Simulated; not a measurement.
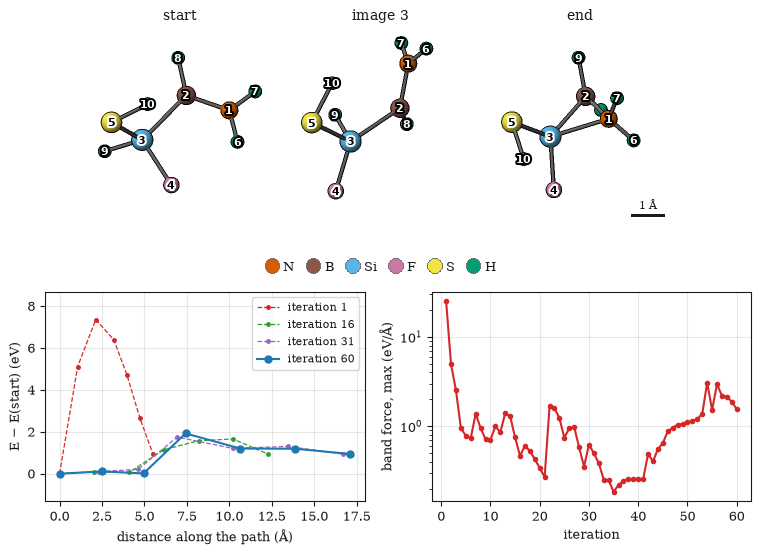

A search for the minimum-energy path of BSiNH$_{5}$SF by the nudged elastic band. Images are numbered from 0 (start) to 6 (end). The plot follows the band through its iterations. Style: ball-and-stick. Shown from a free direction.

Level of theory: RKS CAM-B3LYP-D4/def2-SVP. Set-up: 5 movable images; climbing image; force threshold 0.03 eV/Å; iteration limit 60; starting path through a guess of the saddle point.

Question: Judge this run.

Answer: The result isn't final. The band hadn't converged when the run stopped after 60 iterations. The largest component of the band force went from 25 to 1.6 eV/Å. The barrier read from it is provisional: over the last two iterations the highest image moved from 1.51 eV to 1.92 eV. The first iteration put the highest image at 7.36 eV. The highest point, image 3, lies 1.92 eV above the start and 0.98 eV above the end; the end is at +0.94 eV relative to the start. The profile has 2 maxima (images 1, 3) with a dip at image 2 (+0.01 eV), which on an unconverged band is provisional.

Cost: the CAM-B3LYP-D4/def2-SVP path search behind this (10 atoms in its input) lasted 8.2 min of wall time on 2 threads of Intel Xeon 6975P-C (Granite Rapids), with a peak memory of 0.28 GiB. The host was shared, so the time is rough. The program was a development build.
